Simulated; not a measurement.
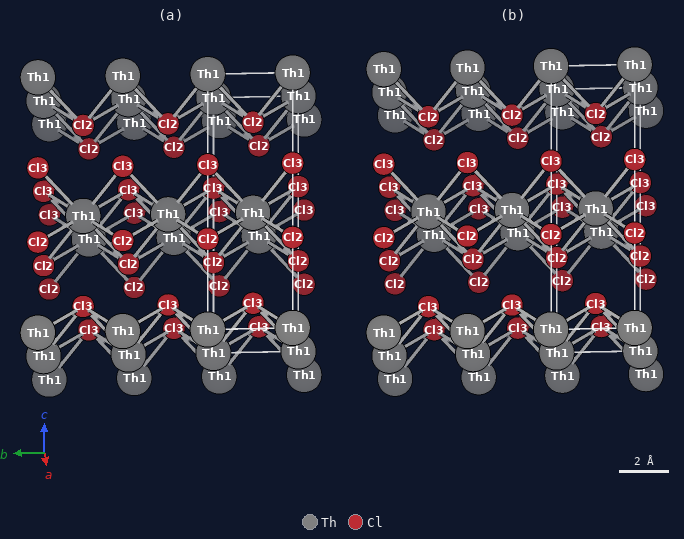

The structure of solid ThCl2 (built on the MoSi2 type) (coarse preliminary run) before (left) and after (right) a relaxation, at one scale.

Style: ball-and-stick. Shown: the conventional cell (2 times the calculation's cell), repeated 2 × 3 × 1 with one cell outlined, from a free direction. Lengths and directions refer to the drawn axes.

Case: volume 23.144 Å^3/atom.

These are results of DFT PBEsol, scalar-relativistic, plane waves, PAW, not measurements.

Input file:
```yaml
crystal:
  lattice:
    - [-1.7718514272, 1.7718514272, 5.5290027689]
    - [1.7718514272, -1.7718514272, 5.5290027689]
    - [1.7718514272, 1.7718514272, -5.5290027689]
  atoms:
    - { symbol: Th, position: [0.0, 0.0, 0.0] }
    - { symbol: Cl, position: [0.3546063075, 0.3546063075, 0.0] }
    - { symbol: Cl, position: [0.6453936925, 0.6453936925, 0.0] }
basis:
  ecutwfc: 420
  ecutrho_ratio: 4
kpoints:
  mp_grid: { grid: [8, 8, 8] }
hamiltonian:
  xc: pbesol
scf:
  occupations: { method: gaussian, width: 0.05 }
output:
  forces: true
  stress: true
  eigenvalues: true
relax:
  f_tol: 0.04
  max_steps: 40
  cell: { stress_tol: 0.4, fix: [volume] }
```

Summarise the run.

Answer. The energy falls by 11.1 meV per atom in 2 accepted moves (3 points after the start). The largest force component goes from 0.31 to 0.0082 eV/Å. The pressure goes from −2.39 to 0.20 GPa. The SCF was repeated once at an unchanged geometry on a basis and grid sized afresh for the cell, which shifted the energy by less than 0.05 meV per atom at most. The largest moves relative to the cell, 0.068 Å, are those of Cl2 and Cl3. Cl2 goes along +c. Th stays in place. The drawn cell changes at constant volume: a = b 3.544 → 3.489 Å (−1.5 %), c 11.058 → 11.408 Å (+3.2 %). Near-neighbour distances that change, for instance: Th1–Th1 3.544 → 3.489 Å, Th1–Cl2 2.977 → 2.936 Å. The space group stays I4/mmm (No. 139). The run took about 22 core-seconds on a shared host.
